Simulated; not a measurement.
**Molecular dynamics of TaH2SClF4 (part 1 of 3)**

System: TaH2SClF4.
Method: RKS B3LYP/def2-SVP.

It belongs to a series of runs on one base structure; here: dynamics from the highest image of the converged band.

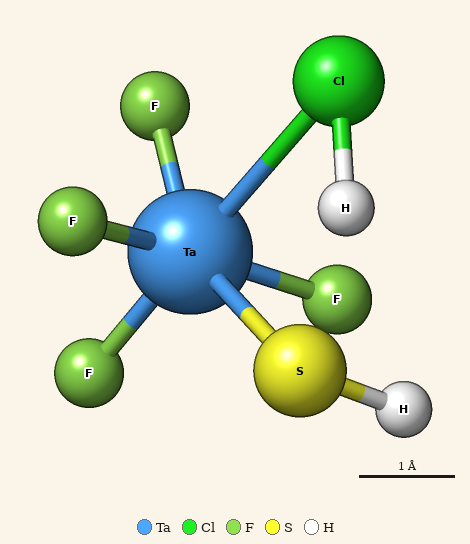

**Figure 1.** The structure as given in the input (ball-and-stick view, seen at a tilt). Sticks mark near contacts. Bond lengths as drawn: Cl–H 1.48 Å, Cl–Ta 2.71 Å, F–Ta 1.86 to 1.89 Å, H–S 1.35 Å and S–Ta 2.58 Å.

### Results in brief

```tsv
quantity	value
outcome	finished
mean temperature over the second half	166 K
trajectory	200 steps, 100 fs
ensemble	nve
temperature in the input	100.0 K
time step	0.5 fs
potential energy (last step)	−35803.9767 eV
mean-field energy (last step)	−35803.9767 eV
largest force (length of the vector) (last step)	0.384 eV/Å
hardware	4 threads of Arm Neoverse V2, 24 GiB of memory available, shared host
wall time	8.5 min (CPU time 32 min)
peak memory	0.38 GiB
```

### Notes

So short a trajectory is not equilibrated.

### The input
```yaml
crystal:
  periodic: [false, false, false]
  atoms:
    - { symbol: Ta, position_ang: [0.006261, -0.129886, 0.101156] }
    - { symbol: Cl, position_ang: [2.572487, -0.905864, -0.261492] }
    - { symbol: F, position_ang: [0.689711, 0.940027, 1.491581] }
    - { symbol: F, position_ang: [0.49159, 0.993144, -1.311994] }
    - { symbol: F, position_ang: [-1.755616, 0.368824, 0.412258] }
    - { symbol: F, position_ang: [-0.479386, -1.608028, -0.966109] }
    - { symbol: S, position_ang: [0.507611, -1.947566, 1.86415] }
    - { symbol: H, position_ang: [0.115432, -3.011554, 1.123518] }
    - { symbol: H, position_ang: [1.952611, -1.635897, 0.870331] }
basis:
  gaussian: { orbitals: def2-SVP }
hamiltonian:
  xc: b3lyp
md:
  timestep: 0.5
  n_steps: 200
  ensemble: nve
  temperature: 100.0
  initial_velocities: maxwell_boltzmann
  seed: 10514
```

Launch command:
```bash
dft run input.yaml --threads 4 --pin off --max-ram 5120MiB --backend cpu --events-out ev --progress --plain --runs-dir out
```

### What the program printed
```
Engine: dft, aarch64-unknown-linux-gnu
Functional definition: B3LYP
  parameter a0 = 0.2
  parameter ax = 0.72
  parameter ac = 0.81
  exchange = (1 - a0 - ax)*slater_x + ax*b88_x + a0*exact_x
  correlation = (1 - ac)*vwn_rpa_c + ac*lyp_c
1358 factors; integrals over basis functions are off by at most 2.5e-4 eV
mean field evaluation 1: about -35794.8536 eV, gradient 7.2e1 eV
mean field evaluation 2: about -35723.8601 eV, gradient 2.2e2 eV
mean field evaluation 4: about -35803.7543 eV, gradient 6.0e0 eV
mean field evaluation 8: about -35803.9028 eV, gradient 5.8e-1 eV
mean field evaluation 16: about -35803.9036 eV, gradient 3.0e-4 eV
mean field -35803.90356150 eV, -1315.7691871277 hartree, gradient 8.7e-5 eV, S^2 0.000000; 0 other end points of the search recorded, 0 dependent functions left out
the calculation of the forces begins
reference -35803.90387760 eV, -1315.7691987440 hartree; 42, 42 occupied and 92, 92 virtual orbitals, 1358 factors
md step     0: t =     0.00 fs  T =   100.0 K  F+E_penalty+E_count = -35803.90356150 eV  E_kin = 0.090482 eV  conserved = -35803.81307950 eV  (31 SCF iters)
these checks for a lower state are left out or cut short: starts, cluster_reference, orbital_swaps, neighbouring_geometries, increment
1358 factors; integrals over basis functions are off by at most 2.5e-4 eV
mean field -35803.90327826 eV, -1315.7691767188 hartree, gradient 1.6e-5 eV, S^2 0.000000; 0 other end points of the search recorded, 0 dependent functions left out
the calculation of the forces begins
reference -35803.90359430 eV, -1315.7691883329 hartree; 42, 42 occupied and 92, 92 virtual orbitals, 1358 factors
md step     1: t =     0.50 fs  T =    99.7 K  F+E_penalty+E_count = -35803.90327826 eV  E_kin = 0.090202 eV  conserved = -35803.81307626 eV  (33 SCF iters)
[... from here on the SCF iterations and repeated set-up lines of each step are left out, up to the last step ...]
md step     2: t =     1.00 fs  T =    98.8 K  F+E_penalty+E_count = -35803.90248221 eV  E_kin = 0.089414 eV  conserved = -35803.81306851 eV  (33 SCF iters)
md step     3: t =     1.50 fs  T =    97.5 K  F+E_penalty+E_count = -35803.90129267 eV  E_kin = 0.088235 eV  conserved = -35803.81305807 eV  (33 SCF iters)
md step     4: t =     2.00 fs  T =    96.0 K  F+E_penalty+E_count = -35803.89987136 eV  E_kin = 0.086824 eV  conserved = -35803.81304756 eV  (33 SCF iters)
md step     5: t =     2.50 fs  T =    94.3 K  F+E_penalty+E_count = -35803.89838196 eV  E_kin = 0.085342 eV  conserved = -35803.81304001 eV  (33 SCF iters)
md step     6: t =     3.00 fs  T =    92.7 K  F+E_penalty+E_count = -35803.89694690 eV  E_kin = 0.083910 eV  conserved = -35803.81303668 eV  (34 SCF iters)
md step     7: t =     3.50 fs  T =    91.3 K  F+E_penalty+E_count = -35803.89561874 eV  E_kin = 0.082580 eV  conserved = -35803.81303857 eV  (34 SCF iters)
md step     8: t =     4.00 fs  T =    89.9 K  F+E_penalty+E_count = -35803.89436863 eV  E_kin = 0.081324 eV  conserved = -35803.81304453 eV  (33 SCF iters)
md step     9: t =     4.50 fs  T =    88.5 K  F+E_penalty+E_count = -35803.89310156 eV  E_kin = 0.080049 eV  conserved = -35803.81305299 eV  (33 SCF iters)
md step    10: t =     5.00 fs  T =    86.9 K  F+E_penalty+E_count = -35803.89168751 eV  E_kin = 0.078627 eV  conserved = -35803.81306093 eV  (33 SCF iters)
md step    11: t =     5.50 fs  T =    85.0 K  F+E_penalty+E_count = -35803.89000431 eV  E_kin = 0.076938 eV  conserved = -35803.81306597 eV  (33 SCF iters)
md step    12: t =     6.00 fs  T =    82.8 K  F+E_penalty+E_count = -35803.88797483 eV  E_kin = 0.074908 eV  conserved = -35803.81306660 eV  (34 SCF iters)
md step    13: t =     6.50 fs  T =    80.2 K  F+E_penalty+E_count = -35803.88559116 eV  E_kin = 0.072528 eV  conserved = -35803.81306285 eV  (33 SCF iters)
md step    14: t =     7.00 fs  T =    77.2 K  F+E_penalty+E_count = -35803.88291810 eV  E_kin = 0.069863 eV  conserved = -35803.81305494 eV  (33 SCF iters)
md step    15: t =     7.50 fs  T =    74.1 K  F+E_penalty+E_count = -35803.88008135 eV  E_kin = 0.067037 eV  conserved = -35803.81304479 eV  (33 SCF iters)
md step    16: t =     8.00 fs  T =    71.0 K  F+E_penalty+E_count = -35803.87723982 eV  E_kin = 0.064205 eV  conserved = -35803.81303486 eV  (33 SCF iters)
md step    17: t =     8.50 fs  T =    68.0 K  F+E_penalty+E_count = -35803.87455188 eV  E_kin = 0.061525 eV  conserved = -35803.81302692 eV  (33 SCF iters)
md step    18: t =     9.00 fs  T =    65.3 K  F+E_penalty+E_count = -35803.87214439 eV  E_kin = 0.059122 eV  conserved = -35803.81302235 eV  (33 SCF iters)
md step    19: t =     9.50 fs  T =    63.1 K  F+E_penalty+E_count = -35803.87008929 eV  E_kin = 0.057067 eV  conserved = -35803.81302209 eV  (34 SCF iters)
md step    20: t =    10.00 fs  T =    61.2 K  F+E_penalty+E_count = -35803.86839144 eV  E_kin = 0.055366 eV  conserved = -35803.81302587 eV  (34 SCF iters)
md step    21: t =    10.50 fs  T =    59.6 K  F+E_penalty+E_count = -35803.86699179 eV  E_kin = 0.053959 eV  conserved = -35803.81303265 eV  (34 SCF iters)
md step    22: t =    11.00 fs  T =    58.3 K  F+E_penalty+E_count = -35803.86578371 eV  E_kin = 0.052743 eV  conserved = -35803.81304074 eV  (34 SCF iters)
md step    23: t =    11.50 fs  T =    57.0 K  F+E_penalty+E_count = -35803.86464026 eV  E_kin = 0.051592 eV  conserved = -35803.81304805 eV  (34 SCF iters)
md step    24: t =    12.00 fs  T =    55.7 K  F+E_penalty+E_count = -35803.86344705 eV  E_kin = 0.050394 eV  conserved = -35803.81305261 eV  (34 SCF iters)
md step    25: t =    12.50 fs  T =    54.2 K  F+E_penalty+E_count = -35803.86213372 eV  E_kin = 0.049081 eV  conserved = -35803.81305295 eV  (34 SCF iters)
md step    26: t =    13.00 fs  T =    52.7 K  F+E_penalty+E_count = -35803.86069641 eV  E_kin = 0.047648 eV  conserved = -35803.81304864 eV  (35 SCF iters)
md step    27: t =    13.50 fs  T =    51.0 K  F+E_penalty+E_count = -35803.85920426 eV  E_kin = 0.046164 eV  conserved = -35803.81304046 eV  (34 SCF iters)
md step    28: t =    14.00 fs  T =    49.5 K  F+E_penalty+E_count = -35803.85778653 eV  E_kin = 0.044756 eV  conserved = -35803.81303041 eV  (35 SCF iters)
md step    29: t =    14.50 fs  T =    48.2 K  F+E_penalty+E_count = -35803.85660139 eV  E_kin = 0.043580 eV  conserved = -35803.81302116 eV  (35 SCF iters)
md step    30: t =    15.00 fs  T =    47.3 K  F+E_penalty+E_count = -35803.85579412 eV  E_kin = 0.042779 eV  conserved = -35803.81301554 eV  (34 SCF iters)
md step    31: t =    15.50 fs  T =    46.9 K  F+E_penalty+E_count = -35803.85545488 eV  E_kin = 0.042440 eV  conserved = -35803.81301504 eV  (34 SCF iters)
md step    32: t =    16.00 fs  T =    47.0 K  F+E_penalty+E_count = -35803.85559139 eV  E_kin = 0.042571 eV  conserved = -35803.81302023 eV  (34 SCF iters)
md step    33: t =    16.50 fs  T =    47.6 K  F+E_penalty+E_count = -35803.85612182 eV  E_kin = 0.043092 eV  conserved = -35803.81302975 eV  (34 SCF iters)
md step    34: t =    17.00 fs  T =    48.5 K  F+E_penalty+E_count = -35803.85689412 eV  E_kin = 0.043852 eV  conserved = -35803.81304163 eV  (34 SCF iters)
md step    35: t =    17.50 fs  T =    49.4 K  F+E_penalty+E_count = -35803.85772188 eV  E_kin = 0.044669 eV  conserved = -35803.81305272 eV  (34 SCF iters)
md step    36: t =    18.00 fs  T =    50.1 K  F+E_penalty+E_count = -35803.85843018 eV  E_kin = 0.045370 eV  conserved = -35803.81306055 eV  (35 SCF iters)
md step    37: t =    18.50 fs  T =    50.7 K  F+E_penalty+E_count = -35803.85889505 eV  E_kin = 0.045831 eV  conserved = -35803.81306356 eV  (35 SCF iters)
md step    38: t =    19.00 fs  T =    50.8 K  F+E_penalty+E_count = -35803.85906803 eV  E_kin = 0.046007 eV  conserved = -35803.81306152 eV  (32 SCF iters)
md step    39: t =    19.50 fs  T =    50.8 K  F+E_penalty+E_count = -35803.85898064 eV  E_kin = 0.045925 eV  conserved = -35803.81305531 eV  (35 SCF iters)
md step    40: t =    20.00 fs  T =    50.5 K  F+E_penalty+E_count = -35803.85873001 eV  E_kin = 0.045683 eV  conserved = -35803.81304680 eV  (34 SCF iters)
md step    41: t =    20.50 fs  T =    50.2 K  F+E_penalty+E_count = -35803.85845043 eV  E_kin = 0.045412 eV  conserved = -35803.81303814 eV  (35 SCF iters)
md step    42: t =    21.00 fs  T =    50.0 K  F+E_penalty+E_count = -35803.85827892 eV  E_kin = 0.045248 eV  conserved = -35803.81303140 eV  (34 SCF iters)
md step    43: t =    21.50 fs  T =    50.1 K  F+E_penalty+E_count = -35803.85832243 eV  E_kin = 0.045294 eV  conserved = -35803.81302811 eV  (35 SCF iters)
md step    44: t =    22.00 fs  T =    50.4 K  F+E_penalty+E_count = -35803.85863293 eV  E_kin = 0.045604 eV  conserved = -35803.81302905 eV  (35 SCF iters)
md step    45: t =    22.50 fs  T =    51.0 K  F+E_penalty+E_count = -35803.85919499 eV  E_kin = 0.046161 eV  conserved = -35803.81303401 eV  (35 SCF iters)
md step    46: t =    23.00 fs  T =    51.8 K  F+E_penalty+E_count = -35803.85992818 eV  E_kin = 0.046886 eV  conserved = -35803.81304216 eV  (35 SCF iters)
md step    47: t =    23.50 fs  T =    52.7 K  F+E_penalty+E_count = -35803.86070271 eV  E_kin = 0.047651 eV  conserved = -35803.81305172 eV  (34 SCF iters)
md step    48: t =    24.00 fs  T =    53.4 K  F+E_penalty+E_count = -35803.86136692 eV  E_kin = 0.048306 eV  conserved = -35803.81306052 eV  (34 SCF iters)
md step    49: t =    24.50 fs  T =    53.8 K  F+E_penalty+E_count = -35803.86178091 eV  E_kin = 0.048714 eV  conserved = -35803.81306666 eV  (34 SCF iters)
md step    50: t =    25.00 fs  T =    53.9 K  F+E_penalty+E_count = -35803.86184833 eV  E_kin = 0.048780 eV  conserved = -35803.81306839 eV  (35 SCF iters)
md step    51: t =    25.50 fs  T =    53.6 K  F+E_penalty+E_count = -35803.86154084 eV  E_kin = 0.048476 eV  conserved = -35803.81306529 eV  (35 SCF iters)
md step    52: t =    26.00 fs  T =    52.9 K  F+E_penalty+E_count = -35803.86090603 eV  E_kin = 0.047848 eV  conserved = -35803.81305802 eV  (34 SCF iters)
md step    53: t =    26.50 fs  T =    52.0 K  F+E_penalty+E_count = -35803.86005673 eV  E_kin = 0.047008 eV  conserved = -35803.81304842 eV  (34 SCF iters)
md step    54: t =    27.00 fs  T =    51.0 K  F+E_penalty+E_count = -35803.85914217 eV  E_kin = 0.046103 eV  conserved = -35803.81303897 eV  (34 SCF iters)
md step    55: t =    27.50 fs  T =    50.0 K  F+E_penalty+E_count = -35803.85830858 eV  E_kin = 0.045276 eV  conserved = -35803.81303255 eV  (34 SCF iters)
md step    56: t =    28.00 fs  T =    49.3 K  F+E_penalty+E_count = -35803.85765826 eV  E_kin = 0.044628 eV  conserved = -35803.81303050 eV  (34 SCF iters)
md step    57: t =    28.50 fs  T =    48.8 K  F+E_penalty+E_count = -35803.85722319 eV  E_kin = 0.044190 eV  conserved = -35803.81303324 eV  (31 SCF iters)
md step    58: t =    29.00 fs  T =    48.5 K  F+E_penalty+E_count = -35803.85695841 eV  E_kin = 0.043918 eV  conserved = -35803.81304009 eV  (34 SCF iters)
md step    59: t =    29.50 fs  T =    48.3 K  F+E_penalty+E_count = -35803.85675747 eV  E_kin = 0.043709 eV  conserved = -35803.81304865 eV  (34 SCF iters)
md step    60: t =    30.00 fs  T =    48.0 K  F+E_penalty+E_count = -35803.85648742 eV  E_kin = 0.043431 eV  conserved = -35803.81305626 eV  (34 SCF iters)
md step    61: t =    30.50 fs  T =    47.5 K  F+E_penalty+E_count = -35803.85602973 eV  E_kin = 0.042969 eV  conserved = -35803.81306068 eV  (34 SCF iters)
md step    62: t =    31.00 fs  T =    46.7 K  F+E_penalty+E_count = -35803.85531593 eV  E_kin = 0.042255 eV  conserved = -35803.81306054 eV  (35 SCF iters)
md step    63: t =    31.50 fs  T =    45.6 K  F+E_penalty+E_count = -35803.85434849 eV  E_kin = 0.041293 eV  conserved = -35803.81305579 eV  (35 SCF iters)
md step    64: t =    32.00 fs  T =    44.4 K  F+E_penalty+E_count = -35803.85320245 eV  E_kin = 0.040155 eV  conserved = -35803.81304750 eV  (35 SCF iters)
md step    65: t =    32.50 fs  T =    43.1 K  F+E_penalty+E_count = -35803.85200895 eV  E_kin = 0.038971 eV  conserved = -35803.81303750 eV  (34 SCF iters)
md step    66: t =    33.00 fs  T =    41.9 K  F+E_penalty+E_count = -35803.85092637 eV  E_kin = 0.037898 eV  conserved = -35803.81302794 eV  (34 SCF iters)
md step    67: t =    33.50 fs  T =    41.0 K  F+E_penalty+E_count = -35803.85010637 eV  E_kin = 0.037086 eV  conserved = -35803.81302079 eV  (35 SCF iters)
md step    68: t =    34.00 fs  T =    40.5 K  F+E_penalty+E_count = -35803.84966244 eV  E_kin = 0.036645 eV  conserved = -35803.81301747 eV  (34 SCF iters)
md step    69: t =    34.50 fs  T =    40.5 K  F+E_penalty+E_count = -35803.84964741 eV  E_kin = 0.036629 eV  conserved = -35803.81301858 eV  (26 SCF iters)
md step    70: t =    35.00 fs  T =    40.9 K  F+E_penalty+E_count = -35803.85004368 eV  E_kin = 0.037020 eV  conserved = -35803.81302382 eV  (27 SCF iters)
md step    71: t =    35.50 fs  T =    41.7 K  F+E_penalty+E_count = -35803.85076821 eV  E_kin = 0.037736 eV  conserved = -35803.81303204 eV  (26 SCF iters)
md step    72: t =    36.00 fs  T =    42.7 K  F+E_penalty+E_count = -35803.85169122 eV  E_kin = 0.038650 eV  conserved = -35803.81304136 eV  (27 SCF iters)
md step    73: t =    36.50 fs  T =    43.8 K  F+E_penalty+E_count = -35803.85266577 eV  E_kin = 0.039616 eV  conserved = -35803.81304978 eV  (27 SCF iters)
md step    74: t =    37.00 fs  T =    44.8 K  F+E_penalty+E_count = -35803.85356165 eV  E_kin = 0.040507 eV  conserved = -35803.81305492 eV  (27 SCF iters)
md step    75: t =    37.50 fs  T =    45.6 K  F+E_penalty+E_count = -35803.85429874 eV  E_kin = 0.041243 eV  conserved = -35803.81305546 eV  (27 SCF iters)
md step    76: t =    38.00 fs  T =    46.2 K  F+E_penalty+E_count = -35803.85486918 eV  E_kin = 0.041818 eV  conserved = -35803.81305105 eV  (27 SCF iters)
md step    77: t =    38.50 fs  T =    46.8 K  F+E_penalty+E_count = -35803.85534325 eV  E_kin = 0.042301 eV  conserved = -35803.81304253 eV  (26 SCF iters)
md step    78: t =    39.00 fs  T =    47.3 K  F+E_penalty+E_count = -35803.85585551 eV  E_kin = 0.042824 eV  conserved = -35803.81303195 eV  (31 SCF iters)
md step    79: t =    39.50 fs  T =    48.1 K  F+E_penalty+E_count = -35803.85657234 eV  E_kin = 0.043550 eV  conserved = -35803.81302205 eV  (27 SCF iters)
md step    80: t =    40.00 fs  T =    49.3 K  F+E_penalty+E_count = -35803.85764897 eV  E_kin = 0.044633 eV  conserved = -35803.81301575 eV  (26 SCF iters)
md step    81: t =    40.50 fs  T =    51.0 K  F+E_penalty+E_count = -35803.85918652 eV  E_kin = 0.046172 eV  conserved = -35803.81301451 eV  (27 SCF iters)
md step    82: t =    41.00 fs  T =    53.3 K  F+E_penalty+E_count = -35803.86120435 eV  E_kin = 0.048185 eV  conserved = -35803.81301895 eV  (35 SCF iters)
md step    83: t =    41.50 fs  T =    55.9 K  F+E_penalty+E_count = -35803.86363293 eV  E_kin = 0.050605 eV  conserved = -35803.81302790 eV  (35 SCF iters)
md step    84: t =    42.00 fs  T =    58.9 K  F+E_penalty+E_count = -35803.86633187 eV  E_kin = 0.053293 eV  conserved = -35803.81303907 eV  (35 SCF iters)
md step    85: t =    42.50 fs  T =    62.0 K  F+E_penalty+E_count = -35803.86912603 eV  E_kin = 0.056076 eV  conserved = -35803.81304967 eV  (35 SCF iters)
md step    86: t =    43.00 fs  T =    65.0 K  F+E_penalty+E_count = -35803.87184890 eV  E_kin = 0.058792 eV  conserved = -35803.81305728 eV  (35 SCF iters)
md step    87: t =    43.50 fs  T =    67.8 K  F+E_penalty+E_count = -35803.87438062 eV  E_kin = 0.061320 eV  conserved = -35803.81306046 eV  (35 SCF iters)
md step    88: t =    44.00 fs  T =    70.3 K  F+E_penalty+E_count = -35803.87667108 eV  E_kin = 0.063612 eV  conserved = -35803.81305897 eV  (35 SCF iters)
md step    89: t =    44.50 fs  T =    72.6 K  F+E_penalty+E_count = -35803.87874388 eV  E_kin = 0.065690 eV  conserved = -35803.81305375 eV  (35 SCF iters)
md step    90: t =    45.00 fs  T =    74.8 K  F+E_penalty+E_count = -35803.88068236 eV  E_kin = 0.067636 eV  conserved = -35803.81304661 eV  (34 SCF iters)
md step    91: t =    45.50 fs  T =    76.9 K  F+E_penalty+E_count = -35803.88260260 eV  E_kin = 0.069563 eV  conserved = -35803.81303928 eV  (33 SCF iters)
md step    92: t =    46.00 fs  T =    79.1 K  F+E_penalty+E_count = -35803.88462248 eV  E_kin = 0.071589 eV  conserved = -35803.81303375 eV  (34 SCF iters)
md step    93: t =    46.50 fs  T =    81.6 K  F+E_penalty+E_count = -35803.88683157 eV  E_kin = 0.073800 eV  conserved = -35803.81303134 eV  (33 SCF iters)
md step    94: t =    47.00 fs  T =    84.3 K  F+E_penalty+E_count = -35803.88926959 eV  E_kin = 0.076237 eV  conserved = -35803.81303268 eV  (34 SCF iters)
md step    95: t =    47.50 fs  T =    87.2 K  F+E_penalty+E_count = -35803.89191644 eV  E_kin = 0.078879 eV  conserved = -35803.81303754 eV  (34 SCF iters)
md step    96: t =    48.00 fs  T =    90.2 K  F+E_penalty+E_count = -35803.89469552 eV  E_kin = 0.081651 eV  conserved = -35803.81304495 eV  (34 SCF iters)
md step    97: t =    48.50 fs  T =    93.3 K  F+E_penalty+E_count = -35803.89748939 eV  E_kin = 0.084436 eV  conserved = -35803.81305331 eV  (31 SCF iters)
md step    98: t =    49.00 fs  T =    96.3 K  F+E_penalty+E_count = -35803.90016503 eV  E_kin = 0.087104 eV  conserved = -35803.81306074 eV  (33 SCF iters)
md step    99: t =    49.50 fs  T =    99.0 K  F+E_penalty+E_count = -35803.90260363 eV  E_kin = 0.089538 eV  conserved = -35803.81306553 eV  (33 SCF iters)
md step   100: t =    50.00 fs  T =   101.3 K  F+E_penalty+E_count = -35803.90472847 eV  E_kin = 0.091662 eV  conserved = -35803.81306632 eV  (33 SCF iters)
md step   101: t =    50.50 fs  T =   103.3 K  F+E_penalty+E_count = -35803.90652466 eV  E_kin = 0.093462 eV  conserved = -35803.81306291 eV  (34 SCF iters)
md step   102: t =    51.00 fs  T =   105.0 K  F+E_penalty+E_count = -35803.90804346 eV  E_kin = 0.094987 eV  conserved = -35803.81305606 eV  (33 SCF iters)
```
